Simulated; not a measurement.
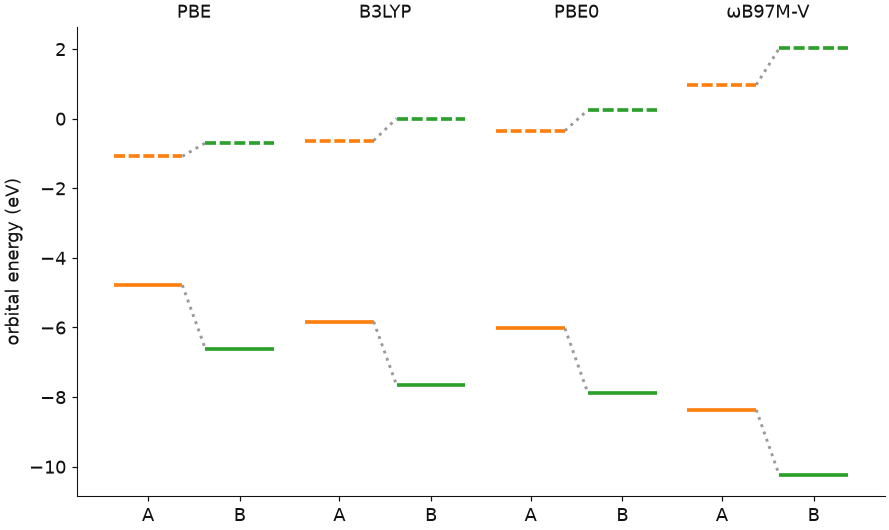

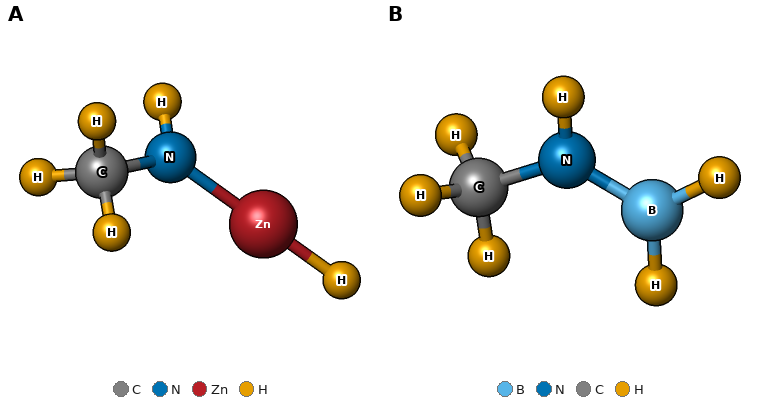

One change: A, CH₅NZn (SMILES C[NH][ZnH]), becomes B, CH₆BN (SMILES BNC). ZnH on N is replaced by BH₂. HOMO (solid) and LUMO (dashed) computed in def2-TZVPP at PBE0-D4/def2-TZVP geometries, both minima by their frequencies, gas phase. Empty levels above zero depend strongly on the basis.

### What does the change do to HOMO and LUMO?

PBE: the HOMO falls by 1.83 eV, the LUMO rises by 0.38 eV, and the separation goes from 3.70 to 5.92 eV. B3LYP: the HOMO falls by 1.83 eV, the LUMO rises by 0.63 eV, and the separation goes from 5.21 to 7.66 eV. PBE0: the HOMO falls by 1.86 eV, the LUMO rises by 0.59 eV, and the separation goes from 5.68 to 8.14 eV. ωB97M-V: the HOMO falls by 1.87 eV, the LUMO rises by 1.05 eV, and the separation goes from 9.34 to 12.26 eV.

### Do the functionals agree on the effect?

They agree on the direction for both levels; the HOMO shift lies between −1.87 and −1.83 eV and the LUMO shift between 0.38 and 1.05 eV, while the separations themselves differ by up to 6.3 eV between functionals.
